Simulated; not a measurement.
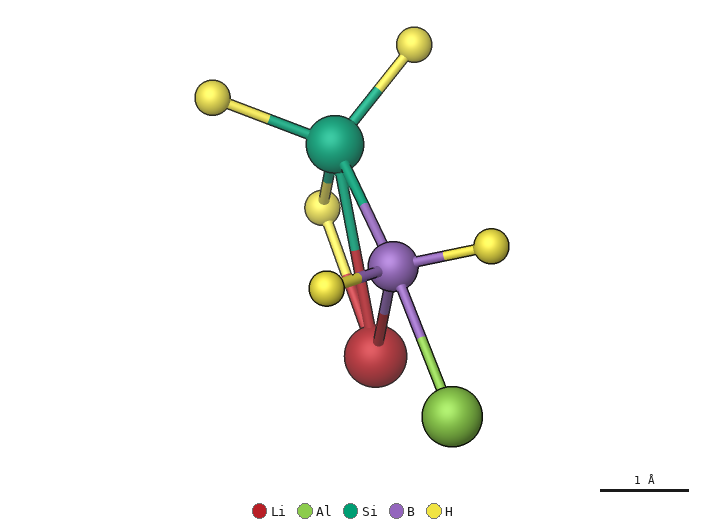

Simulated data, not a measurement (program: the program).

The picture shows a molecular structure as a ball-and-stick model. Every bond is drawn as one stick, whatever its order.

Give the formula.

Answer. AlBH5LiSi, 9 atoms: 1 aluminium, 1 boron, 5 hydrogen, 1 lithium and 1 silicon.

What is the point group of this geometry?

Answer. Cs.

How many atoms are distinct by symmetry?

Answer. 7: 1 Li, 1 Al, 1 Si, 1 B, 1 H, 2 H, 2 H.

Count the bonded pairs by element.

Answer. 3 Si–H, 2 B–H, 1 Li–H, 1 B–Li, 1 B–Si, 1 Li–Si, 1 Al–B. Sticks follow a distance rule.

The run behind this (9 atoms in its input) took 14 s on 2 threads of Arm Neoverse V1. The host was shared, and the program was a development build.
